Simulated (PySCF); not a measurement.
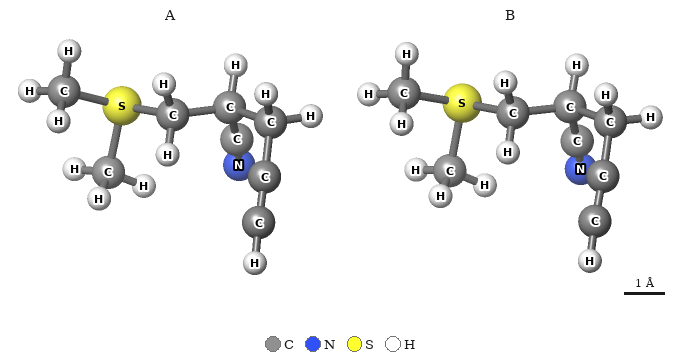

Two geometries of C$_{8}$H$_{12}$NS (charge +1), drawn at one scale. One is the start of a relaxation, the other its converged end. Style: ball-and-stick. Shown at a tilt.

Level of theory: PBE0-D3(BJ)/def2-SVP geometry optimisation, gas phase in PySCF. 

Which one is relaxed?

Structure A is the relaxed one. The start comes from GFN2-xTB. The largest move after the best rigid fit is that of an H atom, 0.16 Å. Largest moves by element: H 0.16 Å, N 0.15 Å, C 0.12 Å, S 0.08 Å. Some distances before and after: C–H 1.049 → 1.076 Å, C–S 1.839 → 1.823 Å, C–N 1.142 → 1.157 Å, C–S 1.812 → 1.797 Å. Among the angles between lasting bonds that change: C–C–C 109.4° → 111.7°, C–S–C 99.4° → 101.7°, C–S–C 102.1° → 104.3°. After 4 geometry steps the energy has fallen by 10.9 kJ/mol. The run took of the order of 5 core-minutes on a shared host.
